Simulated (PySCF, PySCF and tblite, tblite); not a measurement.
# 5-amino-2-methylpyridine (C₆H₈N₂): a path driven as rotation about a bond, and NMR exchange

How fast is rotation about a bond in 5-amino-2-methylpyridine (C₆H₈N₂) (`Cc1ccc(N)cn1`), and when do the exchanging lines merge?

Computed with tblite 0.8.0 (tight binding) and PySCF 2.14.0 (DFT, with response routines of our own); each step states its level. Atoms count from 0 throughout.

## Step 1: The molecule as given

16 atoms, charge 0, multiplicity 1; geometry from: force field or distance geometry start.

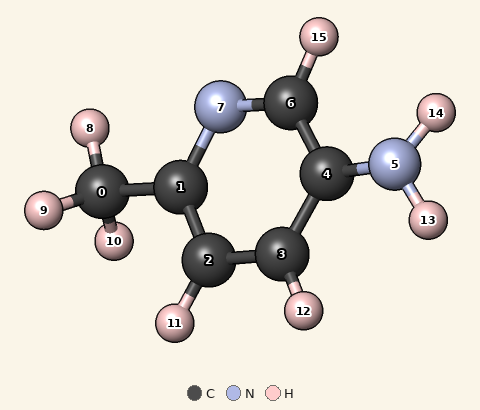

The starting geometry (carbon dark grey, nitrogen light blue, hydrogen pink), atoms numbered.

## Step 2: GFN2-xTB relaxation, start minimum

Job settings and geometry (Å):

```
{"job": {"xc": "GFN2-xTB", "basis": "xTB", "kind": "relax"}, "charge": 0, "multiplicity": 1}
C     -2.210600    -2.935700     0.021300
C     -1.632800    -1.552500     0.077900
C     -2.038200    -0.575600    -0.797100
C     -1.479400     0.707100    -0.725800
C     -0.537100     0.979400     0.274600
N      0.125400     2.210800     0.281900
C     -0.137800    -0.086000     1.062000
N     -0.666800    -1.329500     1.022400
H     -1.794100    -3.578500     0.803900
H     -2.009000    -3.391400    -0.944200
H     -3.306000    -2.888200     0.165200
H     -2.799200    -0.790400    -1.554600
H     -1.783600     1.464900    -1.418400
H     -0.412900     2.980000    -0.091400
H      0.550400     2.447800     1.181400
H      0.651300     0.030100     1.811200
```

Run with:

```bash
OMP_NUM_THREADS=1 python ens_run.py task.json out
```

The driver reads the study from task.json and runs its stages one after another.

The log of the run:

```text
step      E/eV     max force
  0    -619.19372    2.184
  1    -619.28980    1.020
  2    -619.31583    0.404
  3    -619.32463    0.294
  4    -619.32950    0.161
  5    -619.33157    0.112
  6    -619.33353    0.119
  7    -619.33533    0.138
  8    -619.33649    0.091
  9    -619.33722    0.068
 10    -619.33789    0.063
 11    -619.33853    0.085
 12    -619.33906    0.061
 13    -619.33946    0.044
 14    -619.33981    0.046
 15    -619.34016    0.049
 16    -619.34047    0.046
 17    -619.34073    0.046
 18    -619.34095    0.034
 19    -619.34111    0.033
 20    -619.34121    0.025
 21    -619.34127    0.024
 22    -619.34134    0.019
 23    -619.34141    0.024
 24    -619.34146    0.020
 25    -619.34149    0.018
 26    -619.34152    0.017
 27    -619.34154    0.013
 28    -619.34157    0.017
 29    -619.34159    0.016
 30    -619.34161    0.010
 31    -619.34163    0.012
 32    -619.34164    0.013
 33    -619.34167    0.012
 34    -619.34169    0.012
 35    -619.34170    0.009
 36    -619.34171    0.008
 37    -619.34172    0.008
 38    -619.34174    0.010
 39    -619.34175    0.010
 40    -619.34176    0.008
 41    -619.34177    0.009
 42    -619.34178    0.009
 43    -619.34179    0.008
 44    -619.34180    0.007
 45    -619.34181    0.007
 46    -619.34181    0.005
 47    -619.34182    0.005
 48    -619.34182    0.005
 49    -619.34183    0.005
 50    -619.34183    0.005
 51    -619.34183    0.004
 52    -619.34183    0.004
 53    -619.34183    0.003
 54    -619.34184    0.003
 55    -619.34184    0.003
```

Relaxing gained 0.148 eV and moved the atoms by 0.04 Å on average (rms).

## Step 3: Relaxed scan, rotation

Job settings and geometry (Å):

```
{"job": {"xc": "GFN2-xTB", "basis": "xTB", "coordinate": [["t", [3, 4, 5, 13], 0.25], ["t", [3, 4, 5, 14], 0.25], ["t", [6, 4, 5, 13], 0.25], ["t", [6, 4, 5, 14], 0.25]], "kind": "drive"}, "charge": 0, "multiplicity": 1}
C     -2.193538    -2.931317     0.030806
C     -1.624816    -1.546062     0.072195
C     -2.051599    -0.556889    -0.811881
C     -1.500431     0.705629    -0.732728
C     -0.523399     0.963782     0.231507
N      0.113902     2.184178     0.306873
C     -0.168742    -0.098449     1.067239
N     -0.699100    -1.301565     0.989474
H     -1.741906    -3.530124     0.815780
H     -1.992432    -3.396090    -0.933351
H     -3.272603    -2.905515     0.175083
H     -2.809584    -0.778494    -1.548545
H     -1.814644     1.492596    -1.405034
H     -0.372238     2.969020    -0.096453
H      0.589509     2.384267     1.171713
H      0.581328     0.037164     1.837372
```

The log of the run:

```text
point  coordinate     E/eV
  0     15.300     -619.31722
  1     30.100     -619.25433
  2     45.000     -619.16872
  3     60.100     -619.08190
  4     75.400     -619.01873
  5     90.800     -618.99612
  6    106.200     -619.02314
  7    121.500     -619.08979
  8    136.500     -619.17739
  9    151.400     -619.26117
 10    166.100     -619.32136
 11    180.700     -619.33973
```

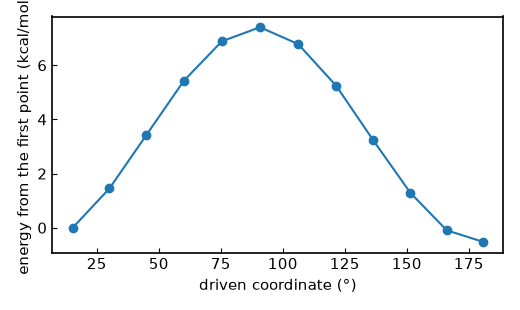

Energy along the scan.

## Step 4: Nudged elastic band, leg 1

The job, as its differences from that of step 3:

```diff
@@ -1,2 +1,2 @@
-{"job": {"xc": "GFN2-xTB", "basis": "xTB", "coordinate": [["t", [3, 4, 5, 13], 0.25], ["t", [3, 4, 5, 14], 0.25], ["t", [6, 4, 5, 13], 0.25], ["t", [6, 4, 5, 14], 0.25]], "kind": "drive"}, "charge": 0, "multiplicity": 1}
+{"job": {"xc": "GFN2-xTB", "basis": "xTB", "kind": "neb"}, "charge": 0, "multiplicity": 1}
 C     -2.193538    -2.931317     0.030806
```

The log of the run:

```text
image   E - E0 / eV
  0       0.0000
  1       0.0979
  2       0.2831
  3       0.3406
  4       0.1968
  5       0.0308
  6      -0.0000
```

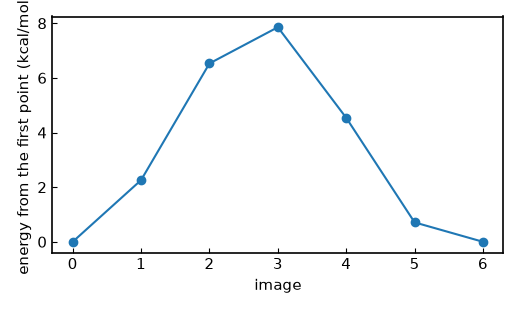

Energy along the band.

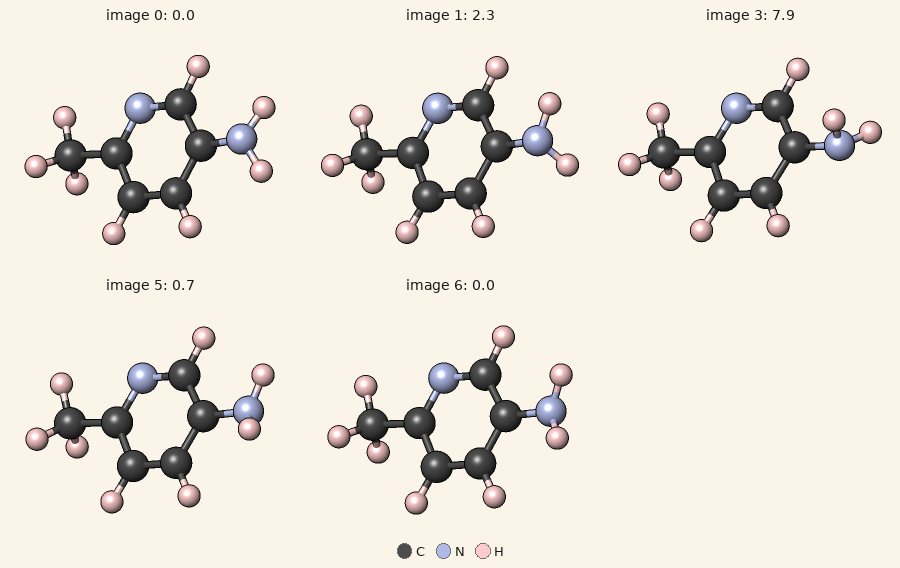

Images along the band, with energies in kcal/mol.

## Step 5: Saddle search, leg 1

Job settings and geometry (Å):

```
{"job": {"xc": "GFN2-xTB", "basis": "xTB", "kind": "saddle"}, "charge": 0, "multiplicity": 1}
C     -0.969675    -2.530471    -0.012880
C     -0.427492    -1.134896     0.001198
C     -0.777911    -0.209968    -0.980934
C     -0.245138     1.064000    -0.926804
C      0.610550     1.395098     0.119387
N      1.127055     2.724026     0.196930
C      0.894046     0.400196     1.049770
N      0.399914    -0.823554     0.988843
H     -0.506169    -3.108094     0.781234
H     -0.770070    -3.006386    -0.971403
H     -2.048119    -2.518010     0.139950
H     -1.457848    -0.490470    -1.771630
H     -0.479934     1.807806    -1.673094
H      0.955806     3.114520     1.118658
H      2.133288     2.724765     0.057394
H      1.561696     0.591439     1.883381
```

The log of the run:

```text
step      E/eV     max force
  0    -619.00124   0.0526
  1    -618.99563   0.2238
  2    -618.99862   0.0322
  3    -618.99667   0.0843
  4    -618.99753   0.0474
  5    -618.99697   0.0276
  6    -618.99691   0.0157
  7    -618.99693   0.0042
  8    -618.99694   0.0040
lowest wavenumbers (cm-1): -333.9 67.0 122.3 286.1 318.4 378.3
```

Point group Cs; 1 imaginary mode, 334i cm⁻¹, carried by H13, H14. Steps downhill from it reached both ends.

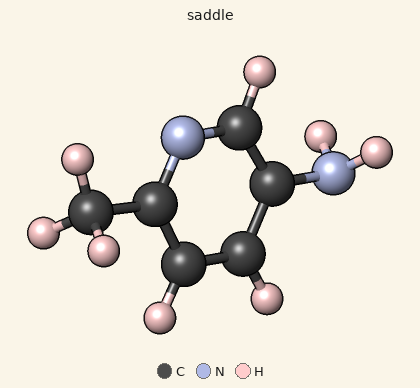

The saddle point.

## Step 6: Saddle search, other pyramid

Job settings and geometry (Å):

```
{"job": {"xc": "GFN2-xTB", "basis": "xTB", "kind": "saddle"}, "charge": 0, "multiplicity": 1}
C     -0.965888    -2.530844    -0.014496
C     -0.427122    -1.134241     0.000802
C     -0.793218    -0.204445    -0.970923
C     -0.268186     1.072090    -0.912082
C      0.611947     1.394117     0.116281
N      1.154051     2.714796     0.175698
C      0.912550     0.393929     1.035203
N      0.411466    -0.826776     0.980184
H     -0.551558    -3.088634     0.819914
H     -0.701851    -3.028340    -0.946382
H     -2.051779    -2.518187     0.065731
H     -1.478758    -0.484141    -1.757174
H     -0.523575     1.824102    -1.642923
H      1.663120     2.924337    -0.678192
H      0.406222     3.398544     0.249387
H      1.591899     0.581381     1.860134
```

The log of the run:

```text
step      E/eV     max force
  0    -618.94516   0.4865
  1    -618.98017   0.0665
  2    -618.98028   0.0030
lowest wavenumbers (cm-1): -337.2 58.1 122.4 286.5 318.4 378.5
```

Point group Cs; 1 imaginary mode, 337i cm⁻¹, carried by H13, H14. Steps downhill from it reached both ends.

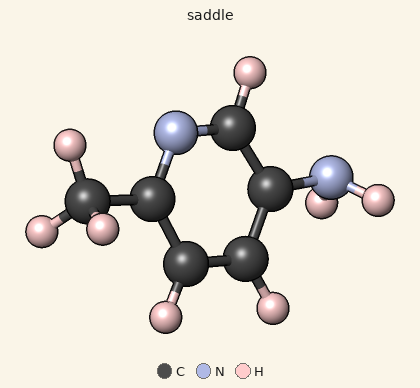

The saddle point.

## Step 7: Shieldings, start: CAM-B3LYP/pcSseg-1

Job settings and geometry (Å):

```
{"job": {"kind": "nmr", "xc": "CAM-B3LYP", "basis": "pcSseg-1", "pop": false}, "charge": 0, "multiplicity": 1}
C     -2.193538    -2.931317     0.030806
C     -1.624816    -1.546062     0.072195
C     -2.051599    -0.556889    -0.811881
C     -1.500431     0.705629    -0.732728
C     -0.523399     0.963782     0.231507
N      0.113902     2.184178     0.306873
C     -0.168742    -0.098449     1.067239
N     -0.699100    -1.301565     0.989474
H     -1.741906    -3.530124     0.815780
H     -1.992432    -3.396090    -0.933351
H     -3.272603    -2.905515     0.175083
H     -2.809584    -0.778494    -1.548545
H     -1.814644     1.492596    -1.405034
H     -0.372238     2.969020    -0.096453
H      0.589509     2.384267     1.171713
H      0.581328     0.037164     1.837372
```

The log of the run:

```text
coarse grid: 13600 points
cycle   1  E = -342.6296688935  dE =  1.668e+00  |g| = 4.205e-01  |ddm| = 3.827e+00
cycle   2  E = -342.6435749709  dE = -1.391e-02  |g| = 4.035e-01  |ddm| = 9.715e-01
cycle   3  E = -342.6759305217  dE = -3.236e-02  |g| = 8.027e-02  |ddm| = 4.595e-01
cycle   4  E = -342.6770731575  dE = -1.143e-03  |g| = 3.668e-02  |ddm| = 8.352e-02
cycle   5  E = -342.6773730977  dE = -2.999e-04  |g| = 8.217e-03  |ddm| = 4.625e-02
cycle   6  E = -342.6773889625  dE = -1.586e-05  |g| = 2.746e-03  |ddm| = 1.050e-02
cycle   7  E = -342.6773910030  dE = -2.040e-06  |g| = 5.457e-04  |ddm| = 3.156e-03
final grid: 132208 points
cycle   8  E = -342.7392668061  dE = -3.173e-05  |g| = 4.181e-03  |ddm| = 2.379e-02
cycle   9  E = -342.7392683564  dE = -1.550e-06  |g| = 3.496e-03  |ddm| = 7.486e-03
cycle  10  E = -342.7392709805  dE = -2.624e-06  |g| = 3.807e-04  |ddm| = 2.717e-03
cycle  11  E = -342.7392710059  dE = -2.542e-08  |g| = 2.085e-04  |ddm| = 4.280e-04
cycle  12  E = -342.7392710151  dE = -9.217e-09  |g| = 3.479e-05  |ddm| = 2.152e-04
cycle  13  E = -342.7392710154  dE = -2.586e-10  |g| = 1.779e-05  |ddm| = 5.163e-05
converged SCF energy = -342.7392710154

GIAO shielding tensors (ppm)
atom      isotropic    diamagn.    paramagn.     s11        s22        s33       span
  0 C      158.925     245.315     -86.390    132.817    154.405    189.554     56.737
  1 C       29.354     256.319    -226.965    -71.920     12.242    147.741    219.661
  2 C       53.648     257.039    -203.392    -59.744     52.825    167.863    227.608
  3 C       57.062     252.861    -195.799    -38.983     45.835    164.334    203.317
  4 C       34.980     257.727    -222.748    -64.552     11.856    157.635    222.186
  5 N      202.570     317.688    -115.117    168.708    176.867    262.136     93.428
  6 C       43.297     250.893    -207.597    -48.343     47.404    130.829    179.172
  7 N     -100.800     334.407    -435.206   -393.793   -182.175    273.569    667.363
  8 H       29.243      27.958       1.284     24.880     28.337     34.511      9.630
  9 H       29.142      28.028       1.114     25.139     28.048     34.239      9.100
 10 H       29.205      26.353       2.852     25.145     28.236     34.234      9.089
 11 H       24.623      31.907      -7.284     21.405     23.222     29.244      7.839
 12 H       24.794      32.100      -7.306     21.299     24.299     28.783      7.484
 13 H       28.706      31.486      -2.780     21.691     27.806     36.621     14.929
 14 H       28.538      32.222      -3.684     21.634     27.191     36.791     15.156
 15 H       23.668      32.835      -9.167     19.362     23.472     28.170      8.808
```

It took 29 s on 1 thread of Intel Xeon Platinum 8488C, shared host; peak memory 0.89 GiB.

In short: HOMO -7.17 eV, LUMO 0.68 eV; dipole 3.02 D.

(Part 1 of 2 ends here.)
